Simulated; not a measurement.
# The potential step between two gates: 1T-ZrS2 under 1T-TiSeTe, AC

Two oppositely charged gates put a neutral stack in a displacement field D. The voltage between them is D/ε₀ times an electrical distance, shorter than the real one because the stack screens.

How it was computed: unnamed code, plane waves with PAW datasets (the program's set soft_2), PBE-D3(BJ); isolated slab, charged sheets 4.5 Å from the outer atoms behind model barriers, atoms held. Voltages count from the uncharged case.

| run | D/ε₀ (V/nm) | step in an electron's potential, upper less lower gate (eV) |
| --- | --- | --- |
| run 1 | −1.810 | −1.314 |
| run 2 | 0.000 | 0.000 |
| run 3 | 0.905 | 0.652 |
| run 4 | 1.810 | 1.302 |
| run 5 | 2.714 | 1.951 |
| run 6 | 3.619 | ? |

Q: Estimate the withheld value from the rows shown.

A least-squares line through the 5 rows shown has slope 0.7217 and intercept −0.0042; no row lies more than 0.004 eV off it. The size of the slope, 0.722 nm, is the electrical distance; the sheets are 1.883 nm apart, and screening reaches beyond the outer atoms. At 3.619 it gives 0.7217 × 3.619 + (−0.0042) = 2.608 eV, beyond the rows fitted. Rounding and scatter of the rows alone allow about ±0.005 eV there.

The run itself gives 2.599 eV: a miss of −0.009 eV, or 0.3 % of the value. Screening stays linear to within 1 % over this range.

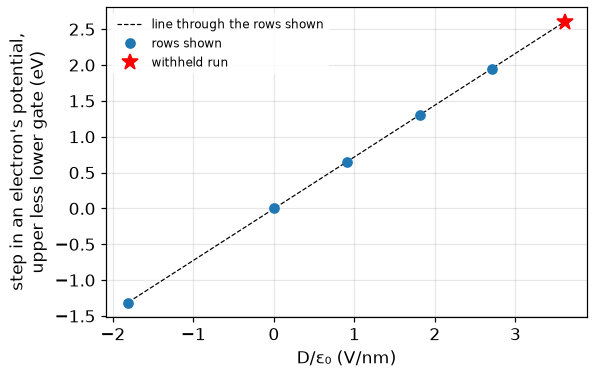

The fit and the withheld run.

Caveats: The gates are model sheets, not atoms. Spin-orbit coupling is left out, which changes the bands of elements this heavy.

Measured cost of this study's runs, whether or not they are used above (PBE-D3(BJ), ZrTiTeSeS2, 6 atoms, cutoff 420 eV), all on 4 threads of Arm Neoverse V1, shared host:

| run | k-mesh | runs | wall time |
| --- | --- | --- | --- |
| cell relaxation | 12×12×1 | 1 | 93 s |
| SCF, bands and DOS | 24×24×1 | 3 | 83 to 94 s each |
| SCF and bands | 24×24×1 | 3 | 87 to 89 s each |
